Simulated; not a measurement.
Run report: SnO₂, geometry relaxation (part 1 of 2)

SnO₂ (slab, 6 atoms in the cell), computed with DFT PBE+D3(BJ), scalar-relativistic, plane waves, PAW, PAW set soft_1, no spin polarisation.

The input holds or restrains some coordinates. Forces given for the steps count only the free coordinates.

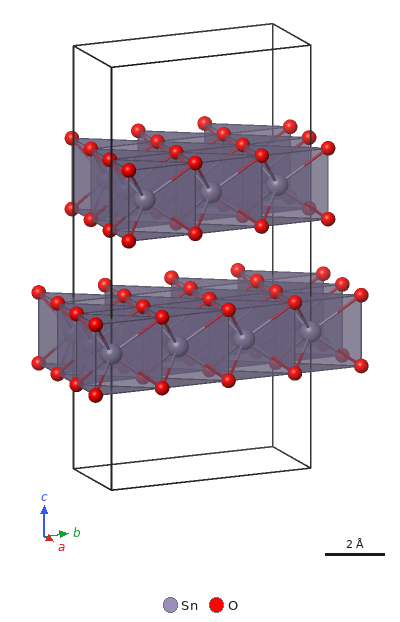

Fig. 1: The starting structure (polyhedral view of the 2 × 3 repeat of the cell, with the vacuum cut short, seen slightly off an axis; polyhedra are completed across the faces of the cell). An atom can appear more than once, as a periodic image.

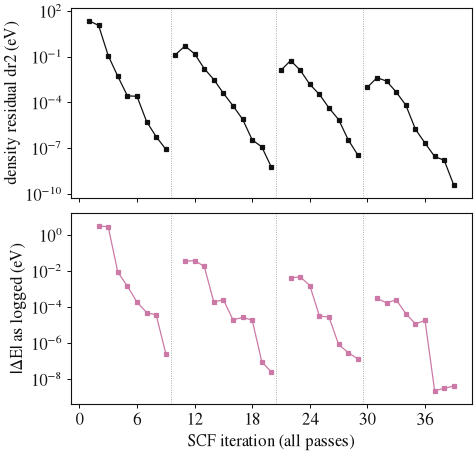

Fig. 2: Convergence of the self-consistent field: density residual dr2 and size of the energy change against the SCF iteration. The dotted lines part the SCF passes of the relaxation: geometry steps, rejected trials and re-solves on a re-selected basis. The passes take 9, 11, 9 and 10 iterations.

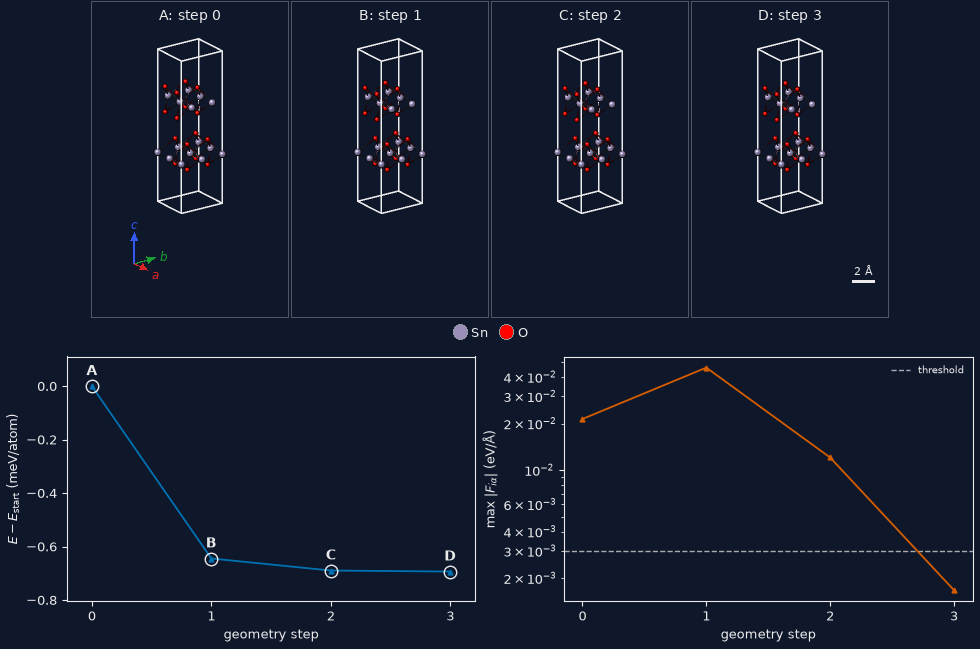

Fig. 3: Frames of the restrained relaxation (ball-and-stick view of the 2 × 2 repeat of the cell, with the vacuum cut short, seen slightly off an axis) above the curves, on which the letters mark them (the first geometry is step 0 here and step 1 in the log).

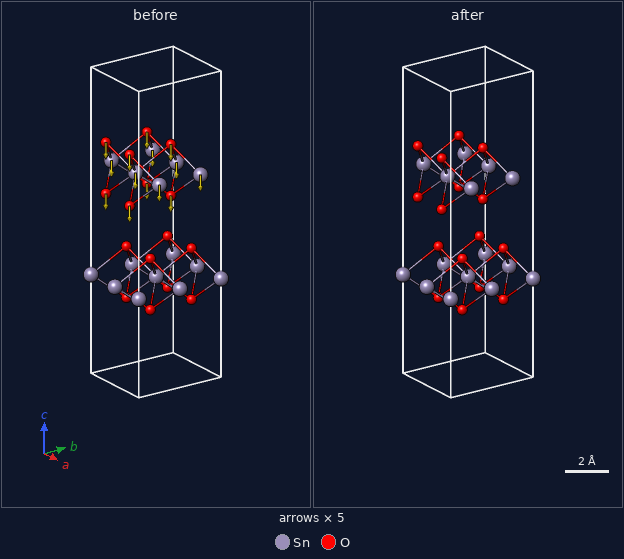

Fig. 4: Before (left) and after (right) the restrained relaxation, at one scale (ball-and-stick view of the 2 × 2 repeat of the cell, with the vacuum cut short, seen slightly off an axis). The yellow arrows give the displacements, magnified 5 times. The largest moves, 0.17 Å, are those of Sn4, O5 and O6. Largest moves by element: O 0.17 Å, Sn 0.17 Å. The lattice vectors keep their values. The energy falls by 0.7 meV per atom in 3 geometry steps. The largest force component goes from 0.021 to 0.0017 eV/Å. (Atoms are counted from 1 in the order of the input.)

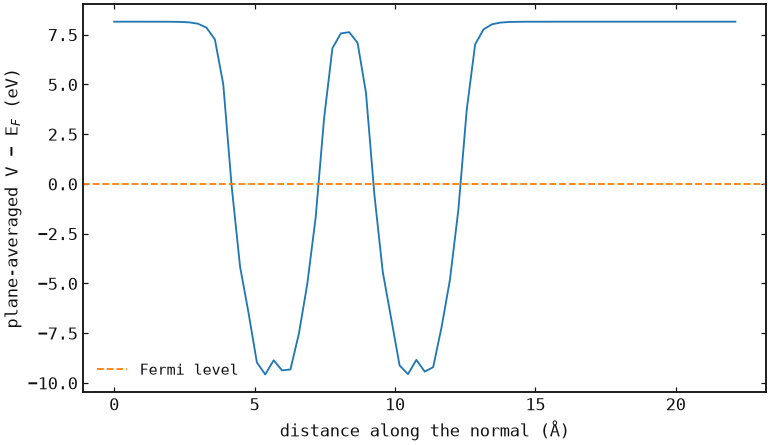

Fig. 5: Plane average of the electrostatic potential energy of an electron across the cell, from the Fermi level. The vacuum level lies 8.15 eV above the Fermi level.

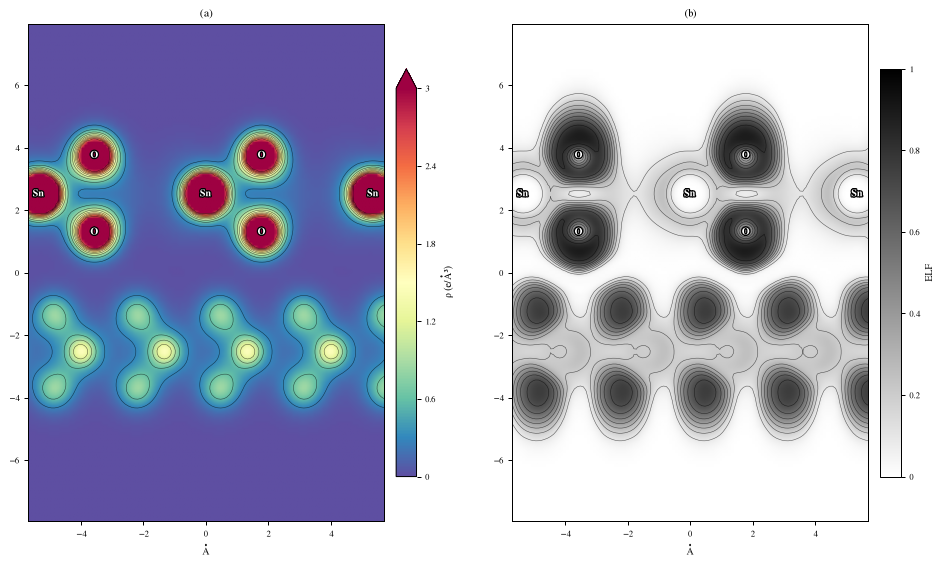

Fig. 6: (a) valence pseudo-density; (b) ELF on the (110) plane of the calculation cell, a cut from vacuum to vacuum. Atoms in the plane: Sn and O. Sn–O (2.17 Å): ρ at the midpoint is about 0.54 e/Å³; the ELF is about 0.30 at the midpoint. The density dies away to nearly zero in the vacuum. Core electrons are frozen (PAW), so the fields are smoothed inside the atomic spheres.

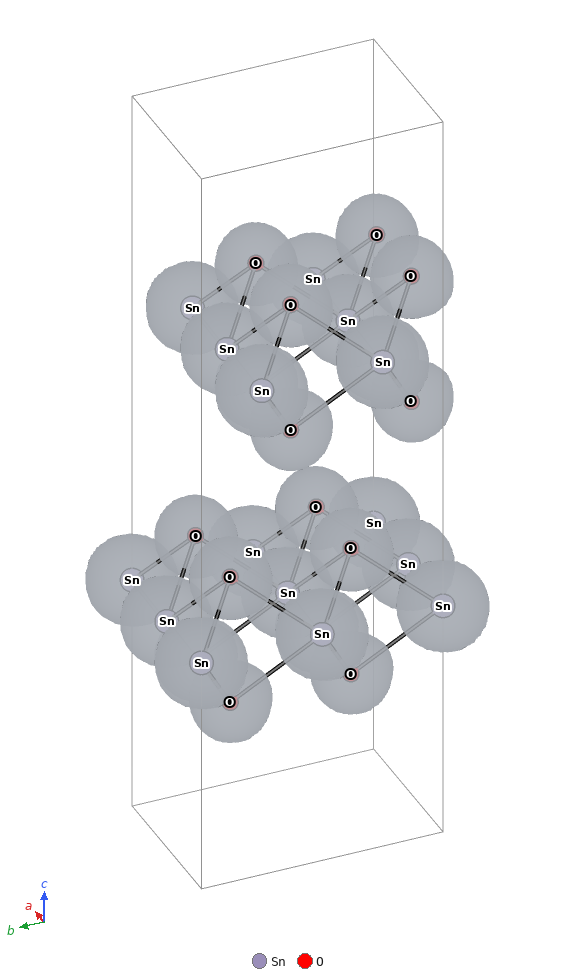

Fig. 7: Isosurface of the valence charge density (pseudo) at 0.8 e/Å³ (grey), seen at an oblique angle. Sticks mark near contacts. At this value the density breaks into separate islands; it holds about 75 % of the electrons treated as valence (semicore included). It is pinched off along the Sn–O (2.17 Å) contacts. On the grid the lowest density along these lines, outside the cores, is 0.54 e/Å³ (Sn–O, 2.17 Å).

These pictures come from the run below.

## The input
```yaml
crystal:
  lattice:
    - [3.0899080686, 0.0, 0.0]
    - [-1.5449540343, 2.6759388827, 0.0]
    - [0.0, 0.0, 22.421460736]
  atoms:
    - { symbol: Sn, position: [0.0, 0.0, 0.2555798622] }
    - { symbol: O, position: [0.3333333333, 0.6666666667, 0.3103572745] }
    - { symbol: O, position: [0.3333333333, 0.6666666667, 0.2007005722] }
    - { symbol: Sn, position: [0.0, 0.5, 0.488676613] }
    - { symbol: O, position: [0.3333333333, 1.1666666667, 0.5435538126] }
    - { symbol: O, position: [0.3333333333, 1.1666666667, 0.4339026616] }
basis:
  ecutwfc: 420
kpoints:
  mp_grid: { grid: [9, 9, 1] }
hamiltonian:
  xc: pbe
  pseudopotentials: { kind: paw, paw: { folder: soft_1 } }
  dispersion: d3bj
scf:
  occupations: { method: gaussian, width: 0.05 }
output:
  forces: true
  eigenvalues: true
  write_density: true
  write_potential: true
  elf: true
  volumetric_format: npy
relax:
  adjacent_minimum: "off"
  f_tol: 0.003
  max_steps: 20
  constraints: [{ site: 2 }, { sites: [0, 1, 3, 4, 5], fix: xy }]
efield:
  axis: 3
  dipole_correction: true
  ramp_width: 0.04
```

Launched with:
```bash
dft run input.yaml --threads 1 --pin off --max-ram 3072MiB --backend cpu --events-out ev --progress --plain --runs-dir out
```

## Output
```
Engine: dft, x86_64-unknown-linux-gnu
Pseudopotentials: kind: paw
Pseudopotential: Sn, paw, valence charge 14, recommended cutoff 420 eV (normal), [file]
Pseudopotential: O, paw, valence charge 6, recommended cutoff 420 eV (normal), [file]
Functional definition: PBE
  parameter kappa = 0.804
  parameter beta = 0.06672455060314922
  exchange = pbe_x(kappa = kappa, mu = beta*pi^2/3)
  correlation = pbe_c(beta = beta)
Crystal: 6 atoms, lattice volume = 185.390 Å³
Basis set: ecut = 420 eV, 3615 PW (Γ), exchange–correlation on 48×48×300 points (8 copies of the dense FFT grid, shifted against one another)
Bands: 32, of which v1, the nominal top of the filled ones, is band 26 counted from 1 (25 counted from 0)
Symmetry: 2 space group operations
Space group: Cm (ITA 8), of the structure as read, at distance tolerance 5.7e-5 Å
k-points: 25 of 81 (time reversal used)
Non-local potential: Sn, projectors of the file, l = 0: 2, l = 1: 2, l = 2: 2, l = 3: 1
Non-local potential: O, projectors of the file, l = 0: 2, l = 1: 2, l = 2: 1
PAW form: soft (Blöchl's): semilocal exchange-correlation on the pseudo side does not see the compensation charge
PAW one-centre angular grid: Sn, 590 points (default); XC on 64 Gauss nodes
PAW one-centre angular grid: O, 110 points (default); XC on 64 Gauss nodes
Initial density: superposition of atomic densities (neutral atoms: chi_scale 0, normalization atom)
Initial wavefunctions: pseudopotential atomic-orbital guess
Functional: x = pbe(κ = 0.804, μ = 0.2195149727645171), c = pbe(β = 0.06672455060314922)
SCF iter   1: F=—  HF=-14321.044957 eV  |F-HF|=—  |Δ(HF+E_count)|=         —  Δρ=9.97e-2  dr2=2.23e1  ethr=3.10e-3  p=-0.000 e·Å  D=-3.69e-8 V/Å  ΔV_dip=0.00 eV  dr2_dipole=3.75e-8  V_vac-E_F(+/−)=9.52/9.52 eV  ⟨swp⟩=8.1  Hψ=4151  notcnv=0
efield: sawtooth ramp at fractional position 0.8521 (placed from the atoms, in the widest stretch of the axis that holds none; the zero of the levels goes with the place), width 0.0400; the density the first Hamiltonian is built on has a dipole p = -0.000 e·Å; the dipole correction subtracts the counter field D = -3.69e-8 V/Å, which shifts the + side's vacuum level by +0.00 eV against the − side's; the planar-averaged density in the ramp window peaks in size at 1.5e-6 e/Å³
preconditioner: auto → none  [insulator: Δε(μ)=2.247 eV  Ē_g=17.776 eV  σ=0.050 eV  W_gap=1.00  n_scr=14 (ndim 8)  ℏωp=19.7 eV  f_vac=0.540  D(μ)=0.00/eV (n_scr^D=0)  ε∞_Penn≈2.2]
SCF iter   2: F=—  HF=-14318.008476 eV  |F-HF|=—  |Δ(HF+E_count)|=    3.04e0  Δρ=8.48e-2  dr2=1.09e1  ethr=3.10e-3  p=0.000 e·Å  D=1.35e-4 V/Å  ΔV_dip=-0.00 eV  dr2_dipole=2.14e-6  V_vac-E_F(+/−)=7.66/7.67 eV  ⟨swp⟩=4.1  Hψ=2487  notcnv=0  defer=49
preconditioner: auto → LDOS  [insulator: Δε(μ)=0.353 eV  Ē_g=18.156 eV  σ=0.050 eV  W_gap=0.61  n_scr=14 (ndim 8)  ℏωp=19.7 eV  f_vac=0.552  D(μ)=1.91/eV (n_scr^D=8)  ε∞_Penn≈2.2  β→1.0]
SCF iter   3: F=—  HF=-14315.200184 eV  |F-HF|=—  |Δ(HF+E_count)|=    2.81e0  Δρ=9.34e-3  dr2=1.16e-1  ethr=3.10e-3  p=0.000 e·Å  D=1.32e-4 V/Å  ΔV_dip=-0.00 eV  dr2_dipole=5.72e-7  V_vac-E_F(+/−)=8.37/8.38 eV  ⟨swp⟩=4.6  Hψ=2169  notcnv=0  defer=46
SCF iter   4: F=—  HF=-14315.191704 eV  |F-HF|=—  |Δ(HF+E_count)|=   8.48e-3  Δρ=1.51e-3  dr2=5.06e-3  ethr=2.24e-4  p=0.000 e·Å  D=2.16e-4 V/Å  ΔV_dip=-0.00 eV  dr2_dipole=2.41e-7  V_vac-E_F(+/−)=8.22/8.22 eV  ⟨swp⟩=2.7  Hψ=1503  notcnv=0  defer=48
SCF iter   5: F=—  HF=-14315.190289 eV  |F-HF|=—  |Δ(HF+E_count)|=   1.42e-3  Δρ=4.75e-4  dr2=2.65e-4  ethr=9.73e-6  p=-0.000 e·Å  D=-2.75e-4 V/Å  ΔV_dip=0.01 eV  dr2_dipole=2.20e-7  V_vac-E_F(+/−)=8.17/8.17 eV  ⟨swp⟩=2.9  Hψ=1417  notcnv=0  defer=48
SCF iter   6: F=—  HF=-14315.190472 eV  |F-HF|=—  |Δ(HF+E_count)|=   1.83e-4  Δρ=3.61e-4  dr2=2.47e-4  ethr=5.10e-7  p=0.000 e·Å  D=1.92e-4 V/Å  ΔV_dip=-0.00 eV  dr2_dipole=1.50e-7  V_vac-E_F(+/−)=8.16/8.16 eV  ⟨swp⟩=3.4  Hψ=1702  notcnv=0  defer=48
SCF iter   7: F=—  HF=-14315.190424 eV  |F-HF|=—  |Δ(HF+E_count)|=   4.85e-5  Δρ=6.32e-5  dr2=5.46e-6  ethr=4.75e-7  p=-0.000 e·Å  D=-9.21e-5 V/Å  ΔV_dip=0.00 eV  dr2_dipole=3.45e-8  V_vac-E_F(+/−)=8.16/8.16 eV  ⟨swp⟩=2.0  Hψ=1032  notcnv=0  defer=48
SCF iter   8: F=—  HF=-14315.190459 eV  |F-HF|=—  |Δ(HF+E_count)|=   3.52e-5  Δρ=2.17e-5  dr2=5.53e-7  ethr=1.05e-8  p=-0.000 e·Å  D=-7.03e-5 V/Å  ΔV_dip=0.00 eV  dr2_dipole=2.06e-8  V_vac-E_F(+/−)=8.16/8.16 eV  ⟨swp⟩=2.9  Hψ=1530  notcnv=0  defer=48
SCF iter   9: F=-14315.190459 eV  HF=-14315.190459 eV  |F-HF|=2.59e-8  |Δ(HF+E_count)|=   2.57e-7  Δρ=5.60e-6  dr2=8.47e-8  ethr=4.33e-10  p=-0.000 e·Å  D=-6.65e-5 V/Å  ΔV_dip=0.00 eV  dr2_dipole=2.08e-8  V_vac-E_F(+/−)=8.16/8.16 eV  ⟨swp⟩=23.5  Hψ=8727  notcnv=0
SCF 1 converged in 9 iterations: F = -14315.190459 eV  dr2 = 8.47e-8
  greatest PAW one-centre occupation: 0.995 electrons in one spin orbital (limit 2), on the Sn atom at site 3 (counted from 0), in its partial waves of l = 2
relax step   1: F+E_penalty+E_count = -14315.19045916 eV  Δ(F+E_penalty+E_count) = +0.000e0 eV  max|allowed force component| = 2.141e-2 eV/Å  Δτ_max = 0.0000 Å  (9 SCF iters, dr2 threshold 2.25e-7 eV, accepted)
Initial density: handed on by an earlier stage of this run
Initial wavefunctions: those handed on with the density
iter 1 solved again at ethr=2.58e-4 eV; its pass at ethr=3.10e-3 eV (dr2=1.34e-1 eV) is discarded
SCF iter   1: F=—  HF=-14315.215750 eV  |F-HF|=—  |Δ(HF+E_count)|=         —  Δρ=1.16e-2  dr2=1.31e-1  ethr=2.58e-4  p=-0.000 e·Å  D=-6.68e-5 V/Å  ΔV_dip=0.00 eV  dr2_dipole=1.77e-3  V_vac-E_F(+/−)=8.17/8.16 eV  ⟨swp⟩=1.6  Hψ=3755  notcnv=0  defer=47
efield: sawtooth ramp at fractional position 0.8521 (handed on by an earlier solve), width 0.0400; the density the first Hamiltonian is built on has a dipole p = -0.000 e·Å; the dipole correction subtracts the counter field D = -6.68e-5 V/Å, which shifts the + side's vacuum level by +0.00 eV against the − side's; the planar-averaged density in the ramp window peaks in size at 1.7e-6 e/Å³
preconditioner: auto → none  [insulator: Δε(μ)=0.382 eV  Ē_g=17.829 eV  σ=0.050 eV  W_gap=1.00  n_scr=14 (ndim 8)  ℏωp=19.7 eV  f_vac=0.561  D(μ)=0.00/eV (n_scr^D=0)  ε∞_Penn≈2.2]
SCF iter   2: F=—  HF=-14315.249329 eV  |F-HF|=—  |Δ(HF+E_count)|=   3.36e-2  Δρ=1.30e-2  dr2=4.93e-1  ethr=2.52e-4  p=-0.030 e·Å  D=-2.95e-2 V/Å  ΔV_dip=0.66 eV  dr2_dipole=5.37e-2  V_vac-E_F(+/−)=8.60/7.94 eV  ⟨swp⟩=3.6  Hψ=1455  notcnv=0  defer=47  recentre
SCF iter   3: F=—  HF=-14315.212406 eV  |F-HF|=—  |Δ(HF+E_count)|=   3.69e-2  Δρ=9.00e-3  dr2=1.50e-1  ethr=2.52e-4  p=0.018 e·Å  D=1.73e-2 V/Å  ΔV_dip=-0.39 eV  dr2_dipole=1.43e-2  V_vac-E_F(+/−)=7.87/8.26 eV  ⟨swp⟩=3.5  Hψ=1611  notcnv=0  defer=40
SCF iter   4: F=—  HF=-14315.194734 eV  |F-HF|=—  |Δ(HF+E_count)|=   1.77e-2  Δρ=4.88e-3  dr2=1.63e-2  ethr=2.52e-4  p=0.000 e·Å  D=3.85e-4 V/Å  ΔV_dip=-0.01 eV  dr2_dipole=1.86e-6  V_vac-E_F(+/−)=8.14/8.15 eV  ⟨swp⟩=2.2  Hψ=932  notcnv=0  defer=40
SCF iter   5: F=—  HF=-14315.194548 eV  |F-HF|=—  |Δ(HF+E_count)|=   1.86e-4  Δρ=1.34e-3  dr2=3.09e-3  ethr=3.14e-5  p=0.004 e·Å  D=4.30e-3 V/Å  ΔV_dip=-0.10 eV  dr2_dipole=1.43e-4  V_vac-E_F(+/−)=8.11/8.20 eV  ⟨swp⟩=2.5  Hψ=1283  notcnv=0  defer=43
SCF iter   6: F=—  HF=-14315.194300 eV  |F-HF|=—  |Δ(HF+E_count)|=   2.48e-4  Δρ=5.62e-4  dr2=3.92e-4  ethr=5.93e-6  p=-0.000 e·Å  D=-4.50e-4 V/Å  ΔV_dip=0.01 eV  dr2_dipole=6.37e-5  V_vac-E_F(+/−)=8.16/8.15 eV  ⟨swp⟩=2.3  Hψ=1034  notcnv=0  defer=43
SCF iter   7: F=—  HF=-14315.194281 eV  |F-HF|=—  |Δ(HF+E_count)|=   1.90e-5  Δρ=2.78e-4  dr2=5.90e-5  ethr=7.54e-7  p=0.000 e·Å  D=3.15e-4 V/Å  ΔV_dip=-0.01 eV  dr2_dipole=5.83e-7  V_vac-E_F(+/−)=8.16/8.16 eV  ⟨swp⟩=1.9  Hψ=1056  notcnv=0  defer=44
SCF iter   8: F=—  HF=-14315.194307 eV  |F-HF|=—  |Δ(HF+E_count)|=   2.58e-5  Δρ=6.36e-5  dr2=7.75e-6  ethr=1.13e-7  p=0.000 e·Å  D=5.85e-5 V/Å  ΔV_dip=-0.00 eV  dr2_dipole=7.77e-7  V_vac-E_F(+/−)=8.16/8.16 eV  ⟨swp⟩=2.1  Hψ=1236  notcnv=0  defer=44
SCF iter   9: F=—  HF=-14315.194325 eV  |F-HF|=—  |Δ(HF+E_count)|=   1.83e-5  Δρ=1.89e-5  dr2=3.44e-7  ethr=1.49e-8  p=0.000 e·Å  D=2.75e-4 V/Å  ΔV_dip=-0.01 eV  dr2_dipole=2.77e-9  V_vac-E_F(+/−)=8.16/8.16 eV  ⟨swp⟩=2.2  Hψ=1193  notcnv=0  defer=47
SCF iter  10: F=—  HF=-14315.194326 eV  |F-HF|=—  |Δ(HF+E_count)|=   8.94e-8  Δρ=8.36e-6  dr2=1.19e-7  ethr=6.61e-10  p=0.000 e·Å  D=3.45e-4 V/Å  ΔV_dip=-0.01 eV  dr2_dipole=9.86e-9  V_vac-E_F(+/−)=8.16/8.16 eV  ⟨swp⟩=2.8  Hψ=1579  notcnv=0  defer=47
SCF iter  11: F=-14315.194326 eV  HF=-14315.194326 eV  |F-HF|=5.09e-11  |Δ(HF+E_count)|=   2.38e-8  Δρ=2.45e-6  dr2=5.50e-9  ethr=5.51e-11  p=0.000 e·Å  D=3.17e-4 V/Å  ΔV_dip=-0.01 eV  dr2_dipole=1.77e-11  V_vac-E_F(+/−)=8.16/8.16 eV  ⟨swp⟩=18.3  Hψ=7708  notcnv=0
SCF 2 converged in 11 iterations: F = -14315.194326 eV  dr2 = 5.50e-9
```

A run of the PBE+D3(BJ) relaxation behind this (6 atoms in its input) needed 2.2 min (wall time) on one thread of Arm Neoverse N1, with a peak memory of 0.43 GiB. The host was shared with other jobs. The program was a development build.
